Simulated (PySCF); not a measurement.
**CH3F3Si, SMILES `C[Si](F)(F)F`: what the electrons do**

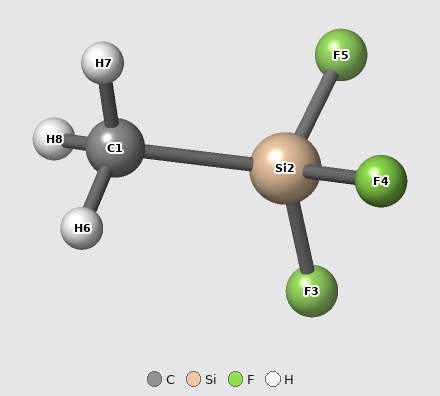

The molecule, with its atoms numbered as below. No frequency check shows the geometry to be a minimum.

Coordinates in Å:

```
C1      -1.8631    0.0000   -0.0002
Si2      0.0072   -0.0000   -0.0000
F3       0.6612    1.4253   -0.2452
F4       0.6615   -0.9251   -1.1115
F5       0.6607   -0.5002    1.3571
H6      -2.2575    0.3569   -0.9486
H7      -2.2579   -0.9992    0.1640
H8      -2.2581    0.6423    0.7821
```

Part 1: Bonding charge

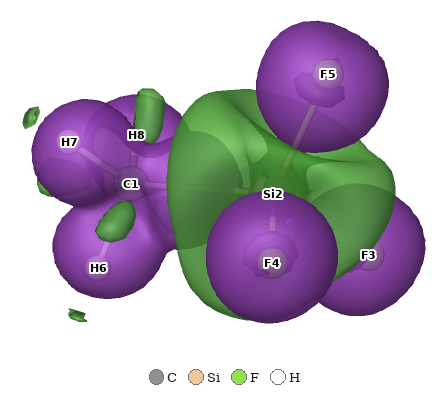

Deformation density (molecule less spherical, spin-averaged free atoms at the same positions), surfaces at ±0.05 e/Å³; purple: gain, green: loss.

Method: ωB97X/def2-TZVP; geometry: GFN2-xTB; program: PySCF.

Q: Describe the bonding that the map shows.

A: C1–H8, C1–H7 and C1–H6: +0.70 e/Å³ at the bond critical point (bond length 1.09 Å, Mayer order 0.9). C1–Si2: +0.27 e/Å³ at the bond critical point (bond length 1.87 Å, Mayer order 1.0). Si2–F5, Si2–F3 and Si2–F4: +0.10 e/Å³ at the bond critical point (bond length 1.59 Å, Mayer order 1.1); up to 0.6 Å beside the axis the gain reaches +0.38 e/Å³. In all, 1.9 electrons gather in the regions of gain relative to the promolecule. A small or negative value marks a very polar bond, one between electron-rich atoms, whose free-atom densities already overlap strongly, a long bond to a heavier atom, or a closed-shell contact such as a hydrogen bond.

Part 2: Bond critical points

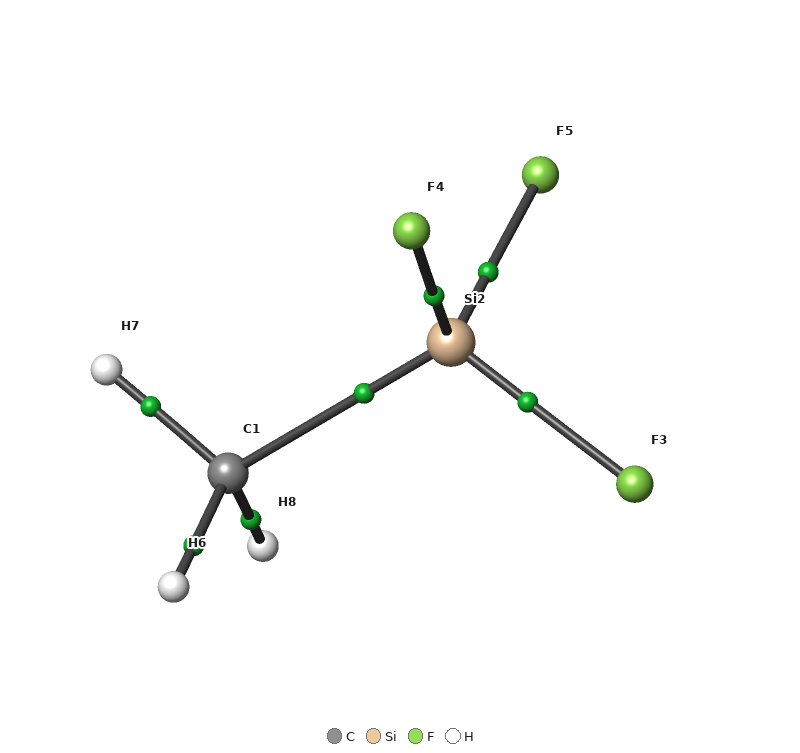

Molecular graph of the electron density (QTAIM): bond paths, bond critical points (green), ring points (magenta, if any); weak paths are dashed.

Q: How many critical points of each kind are there, and does the count close?

A: 8 nuclei, 7 bond, 0 ring and 0 cage critical points: 8 − 7 + 0 − 0 = 1, as the Poincaré–Hopf relation requires.

Q: Give the properties at the bond critical points.

A:
| bond | length (Å) | ρ (a.u.) | ∇²ρ (a.u.) | ε | H (a.u.) |
| --- | --- | --- | --- | --- | --- |
| C1–H8 (3 alike) | 1.087 | 0.276 | −0.93 | 0.02 | −0.278 |
| Si2–F5 (3 alike) | 1.587 | 0.145 | +1.04 | 0.00 | −0.045 |
| C1–Si2 | 1.870 | 0.131 | +0.11 | 0.00 | −0.088 |

Q: What kind of interaction is Si2–F5?

A: Polar or intermediate (positive Laplacian, negative energy density H): ρ = 0.145, ∇²ρ = +1.04, H = −0.045 a.u.

Part 3: Local ionisation energy

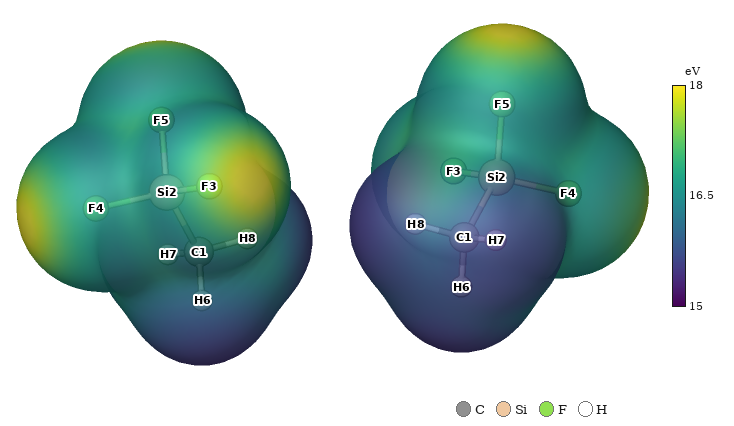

Average local ionisation energy on the surface of electron density 0.001 a.u. (back view left, front view right).

Q: Where are the most loosely bound electrons on this surface?

A: The lowest value is 15.5 eV, 1.3 Å from H6, and at like points elsewhere. Further minima include 16.4 eV, 1.7 Å from F4, and at like points elsewhere. For comparison, the highest occupied orbital lies at −13.1 eV.

Part 4: In an electric field

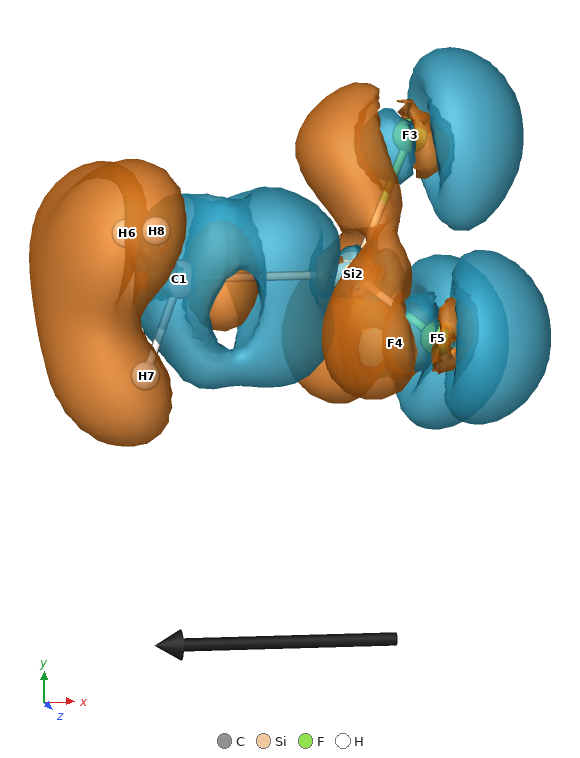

Change of the electron density in a uniform field of 0.21 V/Å along −x (arrow), surfaces at ±0.001 e/Å³ (light blue: gain, orange: loss).

PySCF calculation, ωB97X/def2-TZVP, gas phase; geometry: GFN2-xTB. A basis without diffuse functions makes polarisabilities too small.

The field was applied in both directions; the picture shows the one opposite to the script's first.

Q: What dipole is induced, and what polarisability does it imply?

A: The induced dipole is 0.37 D (along the field); α along this axis, from the fields in both directions, is 36 bohr³ (5.4 Å³).

Part 5: Removing or adding an electron

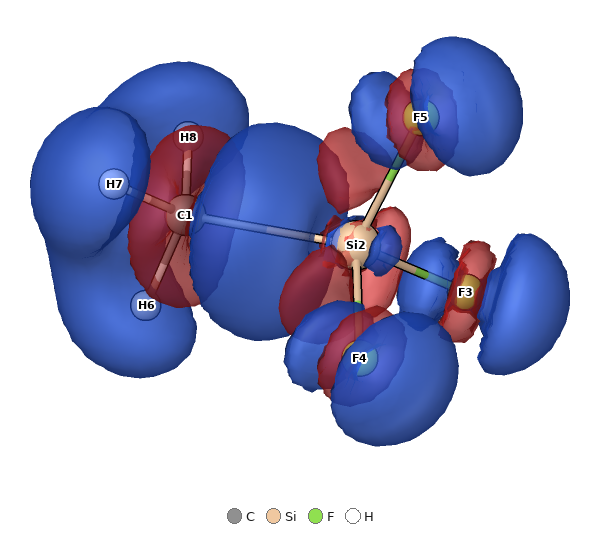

Fukui function f⁻ = ρ(N) − ρ(N−1) at fixed geometry, surfaces at ±0.02 e/Å³ (blue positive, red negative).

PySCF calculation, ωB97X/def2-TZVP, gas phase; geometry: GFN2-xTB.

Q: On which atoms does the density change most on removal of an electron?

A: f⁻ (Hirshfeld-condensed) is largest on C1 (0.23) and Si2 (0.18); the vertical ionisation energy is 13.24 eV (the stability of the cation's solution wasn't checked). Condensed values hint at sites of electrophilic attack but needn't mark the atom that reacts. Orbital relaxation makes it negative in places (0.21 e in all).

```tsv
atom	f⁻	charge
C1	+0.23	−0.21
Si2	+0.18	+0.61
F3	+0.10	−0.20
F4	+0.10	−0.20
F5	+0.10	−0.20
H6	+0.09	+0.07
H7	+0.09	+0.07
H8	+0.09	+0.07
```

The PySCF runs shown took 24 s, 56 s and 71 s on 1 thread of Arm Neoverse V1 (shared host).
